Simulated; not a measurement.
# States layer by layer in 2H-WTe₂ monolayer

The density of states of 2H-WTe₂ monolayer, projected onto the atoms of each layer (PBE-D3(BJ), 48 × 48 k-points in the plane). Symbols along the top name the layers, the dashed line is the valence edge. The brightest or darkest 1 % of values share one colour.

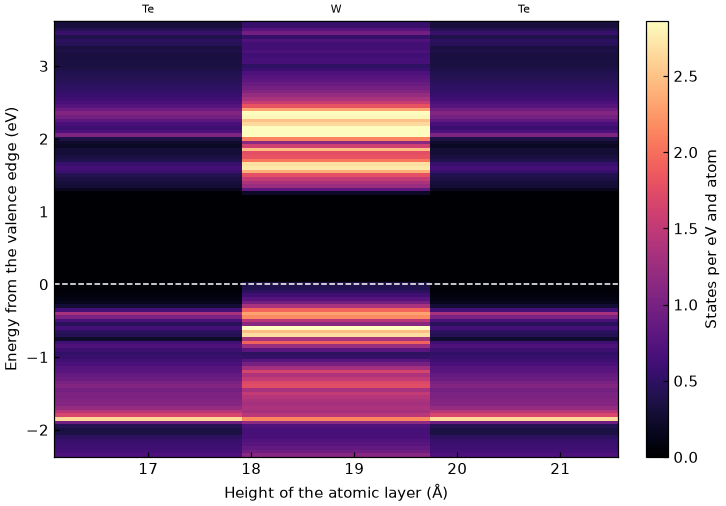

On this mesh of k-points the gap is 1.20 eV, and no layer has states in it. In the top 1 eV of the valence band the W layer at 18.8 Å has the most states per atom (1.34 per eV), in the lowest 1 eV of the conduction band the W layer at 18.8 Å (2.03). Spin–orbit coupling is left out. Whether such a sheet can be made isn't tested here.

Unless a measurement is named, the values are calculated.

Measured cost: 94 s on 4 threads of Arm Neoverse V1, shared host (SCF, bands and DOS, PBE-D3(BJ), Te2W, 3 atoms, k-mesh 48×48×1, cutoff 420 eV).
